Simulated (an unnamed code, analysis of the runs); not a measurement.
# Scatterers in a linear Na chain, part 3 of 5

Which defect blocks the current most, and in which spin?

unnamed code; DFT LDA, plane waves, PAW; relaxation of a chain's period (the session's first sound run).

So far. Step 3 (The perfect wire): At the computed energy nearest the Fermi level there are 1 channel a spin, and the thermal average gives 1.000 G₀. Step 4 (Relaxation of the scattering region, 14 atoms, spin …): The largest force component on a free atom ends at 0.020 eV/Å, under the limit of 0.03. The first H ends nearest to H at 0.79 Å. 1 atom of the wire itself, hydrogen apart, moved by over 0.45 Å, up to 0.48 Å.

## (5) Transmission between the leads, 14 atoms, spin none

This step: DFT LDA, plane waves, PAW; transmission of a junction in a chain (unnamed code).

The cell is now read as a scatterer between two semi-infinite leads, named by two sites one period apart. The scattering states in its self-consistent potential are matched to the leads' states at each energy. One point across is taken, as for a wire in vacuum.

Contents of input.yaml:

```yaml
crystal:
  lattice:
    - [7.5, 0.0, 0.0]
    - [0.0, 7.5, 0.0]
    - [0.0, 0.0, 40.6222367835]
  atoms:
    - { symbol: Na, position: [0.5, 0.5, 0.0] }
    - { symbol: Na, position: [0.5, 0.5, 0.080245123] }
    - { symbol: Na, position: [0.5, 0.5, 0.160490247] }
    - { symbol: Na, position: [0.5, 0.5, 0.24073537] }
    - { symbol: Na, position: [0.5, 0.5, 0.3165827466] }
    - { symbol: Na, position: [0.5, 0.5, 0.3952566986] }
    - { symbol: Na, position: [0.5, 0.5, 0.4697118293] }
    - { symbol: Na, position: [0.5, 0.5, 0.606274862] }
    - { symbol: Na, position: [0.5, 0.5, 0.6807196799] }
    - { symbol: Na, position: [0.5, 0.5, 0.75926463] }
    - { symbol: Na, position: [0.5, 0.5, 0.839509753] }
    - { symbol: Na, position: [0.5, 0.5, 0.919754877] }
    - { symbol: H, position: [0.5, 0.5, 0.5280806658] }
    - { symbol: H, position: [0.5, 0.5, 0.5474980491] }
kpoints:
  mp_grid: { grid: [1, 1, 3] }
scf:
  occupations: { method: fermi_dirac, width: 0.05 }
hamiltonian:
  xc: lda
output:
  transmission:
    e_range: [-2, 2]
    de: 0.035
    kmesh: [1, 1]
    reduced_basis: true
    leads: [[11, 0]]
  dos: { projected: true, e_range: [-4, 3] }
  write_potential: true
  write_density: true
  volumetric_format: npy
```

Run with:

```console
> dft run input.yaml --threads 4 --pin off --max-ram 8192MiB --backend cpu --events-out ev --progress --plain --runs-dir out
```

Numbers of over 12 decimals in the logs are rounded to 6 here.

Output:

```text
[...]
Crystal: 14 atoms, lattice volume = 2285.001 Å³
Basis set: ecut = 420 eV, 44703 PW (Γ)
Bands: 69, of which v1, the nominal top of the filled ones, is band 55 counted from 1 (54 counted from 0)
Symmetry: 8 space group operations
[...]
k-points: 2 of 3 (time reversal used)
[...]
SCF iter   1: F=—  HF=-17623.454231 eV  |F-HF|=—  |Δ(HF+E_count)|=         —  Δρ=3.14e-3  dr2=6.64e-1  ethr=1.77e-3  ⟨swp⟩=9.5  Hψ=620  notcnv=0
[...]
SCF iter   8: F=-17623.340724 eV  HF=-17623.340724 eV  |F-HF|=8.69e-9  |Δ(HF+E_count)|=   1.09e-8  Δρ=4.50e-7  dr2=1.73e-8  ethr=9.09e-11  ⟨swp⟩=61.5  Hψ=916  notcnv=0
SCF 1 converged in 8 iterations: F = -17623.340724 eV  dr2 = 1.73e-8
[...]
transmission: 51 of 306 steps passed
transmission: 102 of 306 steps passed
[...]
transmission: 306 of 306 steps passed
SCF converged after 8 iterations
Free energy (F): -17623.340724 eV
[...]
Internal energy: -17623.292623 eV  (E = F + TS)
E sigma→0 (E₀):  -17623.316674 eV
Entropy (-TS):   -0.048102 eV (-3.436 meV/atom)
Fermi energy:    -2.273276 eV
[...]
--- Band table (eV) ---
  k-point 0: bands = [... 51 lower, -3.0085, -2.8888, -2.6290, -2.4565, -2.0767, -1.8511, -1.3360, -1.0988, ... 10 higher]
  k-point 1: bands = [... 51 lower, -3.0320, -2.8533, -2.6806, -2.3896, -2.1590, -1.7571, -1.4511, -0.9692, ... 10 higher]
--- Transmission ---
  basis      : 497 plane waves across, 51 finite elements along
  points     : 1, standing for a mesh of 1 x 1
[...]
crystal 0  : Na1, at the sites [11, 0], period 3.2597 Å, over 22.82 Å; its Hamiltonian steps by up to 4.0 meV
[...]
filled         : 3.7 meV over the level at which it is neutral
    channels       : 1.000000e0 a spin
[...]
junction   : crystal 0 to crystal 0, 1.63 to 38.99 Å
    transmission   : 3.069046e-1 a spin
    error estimate : 1.556729e-4 a spin from the reduction of the transverse basis, at the most 7.556022e-4 at -0.880000 eV
    conductance    : 4.1873e13 S/m² at 300 K (4.1848e13 on every other energy)
    error estimate : 0.1 % from the energy spacing and 0.0 % from band edges of the leads and from resonances (wavevectors taken as independent; lower de), 0.0 % from the reduction of the transverse basis, 0.3 % from the steps of its leads' Hamiltonians or their offsets (lay more layers), 0.0 % from the distance to neutral
    resistance     : 1.6622e-2 Ω µm² beyond half of each lead's own
```

It took 26 s on 4 threads of Intel Xeon Platinum 8259CL at 2.50GHz (Skylake/Cascade Lake), shared host; peak memory 1.7 GiB.

This step gave:

- energy at zero smearing: -17623.3167 eV
- transmission at the energy nearest the Fermi level, one spin: 0.3069
- step of the lead's Hamiltonian: 4 meV
- conductance of the junction: 0.3040 G₀

Transmission, one spin against energy, zero at the Fermi level:

| energy (eV) | transmission, one spin |
| --- | --- |
| -2.000 | 0 |
| -1.790 | 0 |
| -1.615 | 0 |
| -1.405 | 0 |
| -1.195 | 0 |
| -0.985 | 0 |
| -0.880 | 0.170 |
| -0.810 | 0.111 |
| -0.600 | 0.176 |
| -0.390 | 0.198 |
| -0.215 | 0.245 |
| -0.005 | 0.307 |
| 0.205 | 0.275 |
| 0.415 | 0.264 |
| 0.590 | 0.295 |
| 0.800 | 0.340 |
| 1.010 | 0.361 |
| 1.185 | 0.376 |
| 1.395 | 0.411 |
| 1.605 | 0.449 |
| 1.815 | 0.462 |

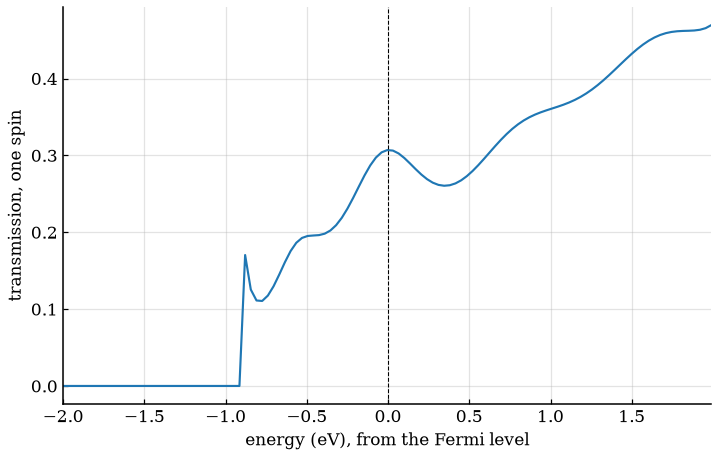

Transmission, one spin, plotted against energy.

The open channels of the lead, one spin by energy, zero at the Fermi level:

| energy (eV) | open channels of the lead, one spin |
| --- | --- |
| -0.985 | 0 |
| -0.810 | 1 |
| -0.600 | 1 |
| -0.390 | 1 |
| -0.215 | 1 |
| -0.005 | 1 |
| 0.205 | 1 |
| 0.415 | 1 |
| 0.590 | 1 |
| 0.800 | 1 |
| 1.010 | 1 |
| 1.185 | 1 |
| 1.395 | 1 |
| 1.605 | 1 |
| 1.815 | 1 |

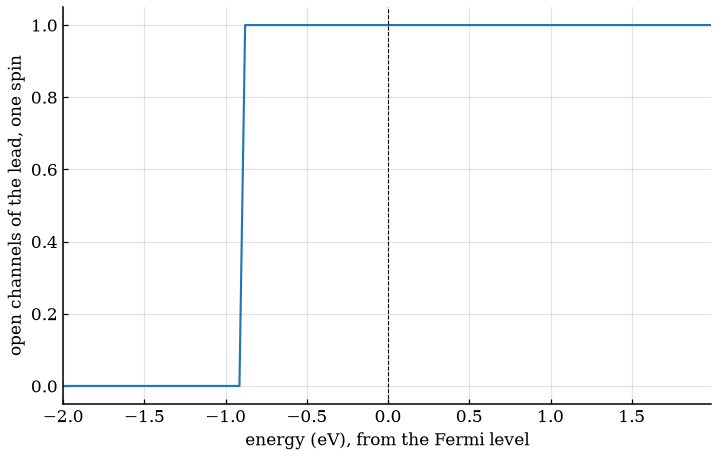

Open channels of the lead, one spin, plotted against energy.

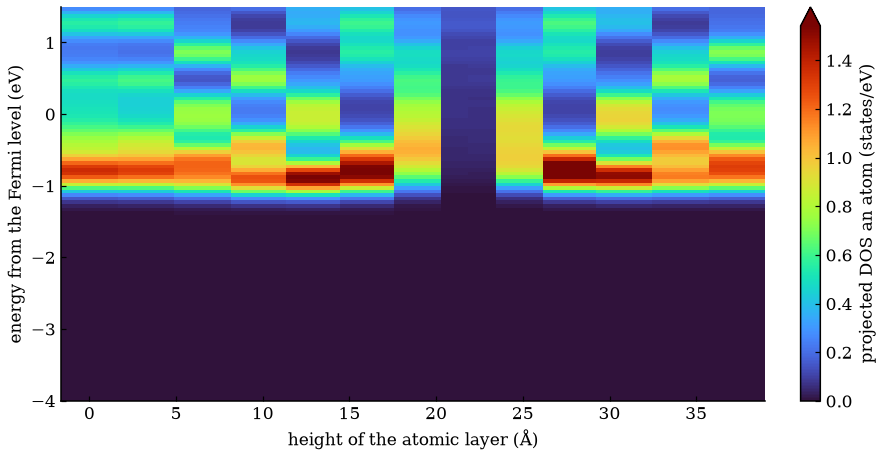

Projected DOS an atom over height of the atomic layer and energy from the Fermi level. Layers: Na Na Na Na Na Na Na H H Na Na Na Na Na (hydrogen named only where alone); broadened by a Gaussian of 0.15 eV, since few k-points sample the long cell.

By hand: the program gives 4.1873 × 10^13 S/m² over the cell's cross-section of 56.25 Å² = 5.625 × 10^-19 m², so one cell conducts 2.355 × 10^-5 S. Divided by G0 = 2e²/h = 7.748 × 10^-5 S this is 0.304 G0, a resistance of 42.5 kΩ.

The conductance is 0.304 G₀, with 1 channel a spin open in the lead. The lead's Hamiltonian steps by 4.0 meV, which the program lets pass, though it counts in the error estimate.

## (6) Landauer integrals, 14 atoms

This step: Landauer integrals over the computed T(E), interpolated linearly between its energies (analysis of the runs above).

Conductance and thermopower are moments of T(E) over the thermal window; sliding the window along E stands for a gate that leaves T(E) rigid.

Numbers from this step:

- conductance at 300 K, interpolated from T(E): 0.3037 G₀
- thermopower at 300 K: -0.7325 μV/K
- Lorenz number over L0: 0.9711

T(E) held rigid; rough near sharp steps of T(E). Table of conductance at 300 K by shift of the leads' level:

| shift of the leads' level (eV) | conductance at 300 K (G₀) |
| --- | --- |
| -1.0 | 0.00315 |
| -0.8 | 0.117 |
| -0.6 | 0.172 |
| -0.4 | 0.199 |
| -0.2 | 0.251 |
| 0.0 | 0.304 |
| 0.2 | 0.277 |
| 0.4 | 0.264 |
| 0.6 | 0.298 |
| 0.8 | 0.340 |
| 1.0 | 0.360 |
| 1.2 | 0.379 |
| 1.4 | 0.412 |
| 1.6 | 0.448 |

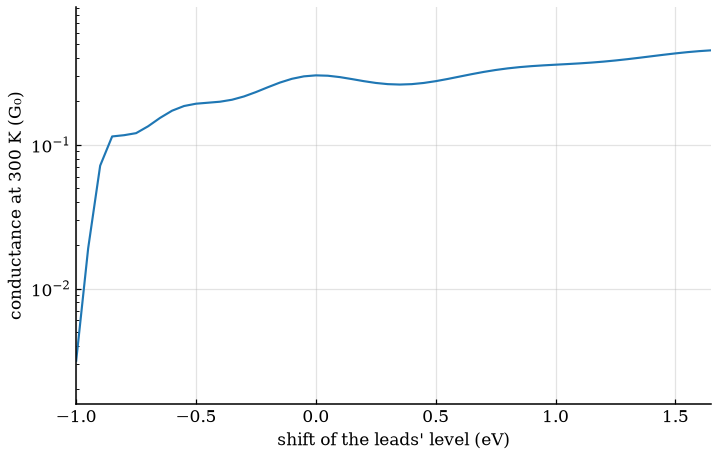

Conductance at 300 K, plotted against shift of the leads' level.

T(E) held rigid; rough near sharp steps of T(E). Table of thermopower at 300 K by shift of the leads' level:

| shift of the leads' level (eV) | thermopower at 300 K (μV/K) |
| --- | --- |
| -1.00 | -406 |
| -0.85 | -24.5 |
| -0.70 | -18.3 |
| -0.55 | -8.02 |
| -0.40 | -3.51 |
| -0.20 | -11.1 |
| -0.05 | -3.99 |
| 0.10 | 3.91 |
| 0.25 | 3.51 |
| 0.40 | -1.87 |
| 0.55 | -5.42 |
| 0.70 | -4.88 |
| 0.85 | -2.64 |
| 1.05 | -1.55 |
| 1.20 | -2.47 |
| 1.35 | -3.41 |
| 1.50 | -3.09 |
| 1.65 | -1.59 |

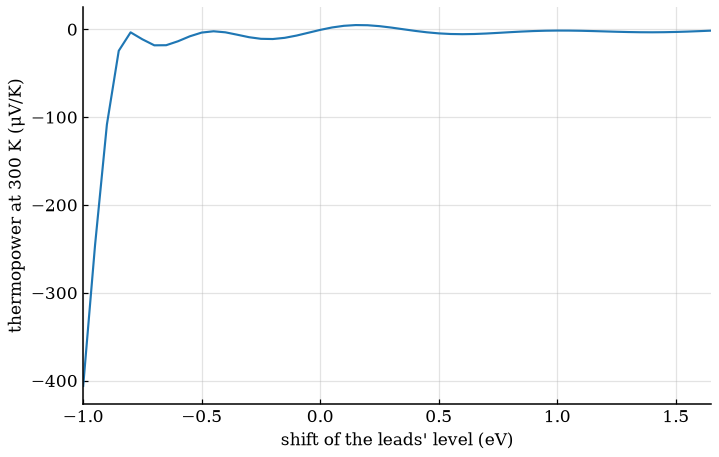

Thermopower at 300 K against shift of the leads' level.

The two levels move by half the bias each and T(E) is held rigid. Table of current from the zero-bias T(E) by bias:

| bias (V) | current from the zero-bias T(E) (μA) |
| --- | --- |
| 0.000 | 0 |
| 0.100 | 2.34 |
| 0.200 | 4.64 |
| 0.300 | 6.85 |
| 0.400 | 8.95 |
| 0.500 | 10.9 |
| 0.600 | 12.8 |
| 0.700 | 14.7 |
| 0.800 | 16.5 |
| 0.900 | 18.3 |
| 1.000 | 20.1 |
| 1.100 | 21.9 |
| 1.200 | 23.7 |
| 1.300 | 25.6 |
| 1.400 | 27.3 |
| 1.500 | 29.1 |
| 1.600 | 30.8 |
| 1.700 | 32.6 |
| 1.800 | 34.4 |
| 1.900 | 35.9 |
| 2.000 | 37.3 |

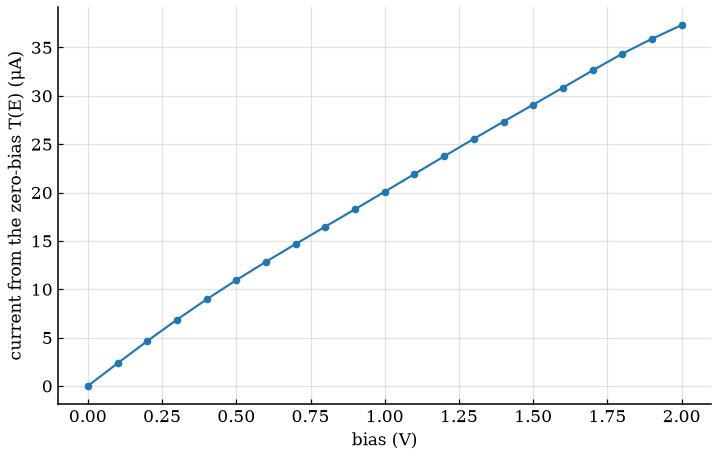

Current from the zero-bias T(E) against bias.

By hand, Mott's formula: S = −(π²k²T/3e) d ln T/dE, and π²k²T/3e = 7.33 μV/K × eV at 300 K. The computed T is 0.297 at -0.075 eV and 0.303 at +0.065 eV, so d ln T/dE ≈ 0.128 per eV and S ≈ -0.935 μV/K, against -0.733 from the integrals.

The thermopower is -0.733 μV/K. The Lorenz ratio is 0.97, where the Wiedemann-Franz law gives 1. Moving the level by up to 0.1 eV either way gives -7.2 to 3.9 μV/K.

(Part 3 of 5 ends here.)

[Logs are printed without paths, hosts, clocks, repeated set-up lines and the standing remarks that a program may print on its own settings, such as how far it seeks lower states.]

[Hosts, paths, dates, database ids (printed as entryN), source tags and the programs' standing remarks are cut or masked in the printed files.]
